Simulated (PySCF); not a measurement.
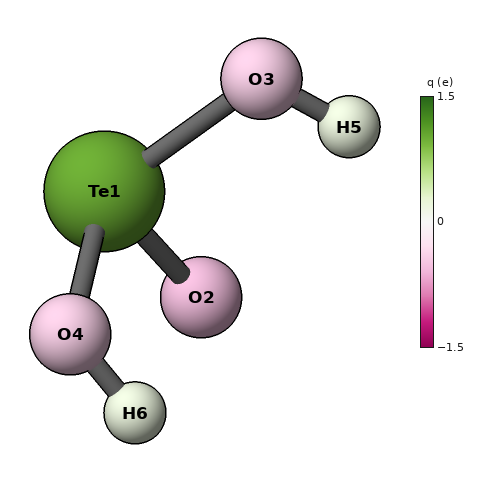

Atoms are coloured by their Mulliken charges. The computed structure is the end point of a PBE/def2-SVP with core potentials optimisation. Properties computed with RKS-based PBE, Te def2-SVP with ECP28, O def2-SVP, H def2-SVP; scalar-relativistic core potentials; density fitting (PySCF 2.14.0).

Give the Mulliken charges atom by atom.

| atom | value (e) |
| --- | --- |
| Te1 | 1.00 |
| O2 | −0.54 |
| O3 | −0.42 |
| O4 | −0.42 |
| H5 | 0.19 |
| H6 | 0.19 |

Mulliken values depend strongly on the basis set and can even reverse the polarity of a bond.

The PySCF run behind this (6 atoms in its input) took 34 s (wall time) on 4 threads (processor not recorded).
